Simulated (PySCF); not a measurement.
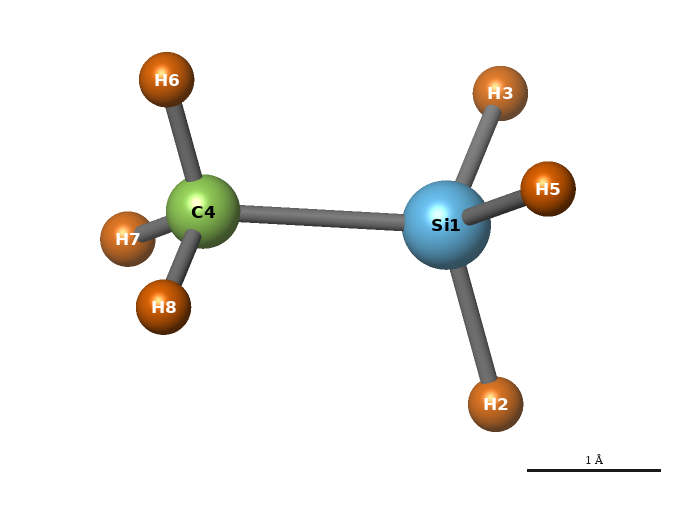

Orthographic view with a scale bar. Computed geometry: PBE0-D4/def2-TZVP optimisation. No frequency run is at hand to confirm it as a minimum.

Write Cartesian coordinates in Å in the frame of the picture: x to the right, y up, z towards the viewer, origin at the mean of the atomic positions.

```xyz
8
CH6Si
Si   0.87  -0.05  -0.15
H    1.24  -1.40  -0.64
H    1.28   0.95  -1.18
C   -0.97   0.05   0.17
H    1.64   0.22   1.09
H   -1.25   1.05   0.52
H   -1.54  -0.15  -0.74
H   -1.27  -0.67   0.93
```

Cost: the PBE0-D4/def2-TZVP relaxation behind this (8 atoms in its input) needed 11 s (wall time) on 4 threads of Arm Neoverse V1. The host was shared, so the time is rough.
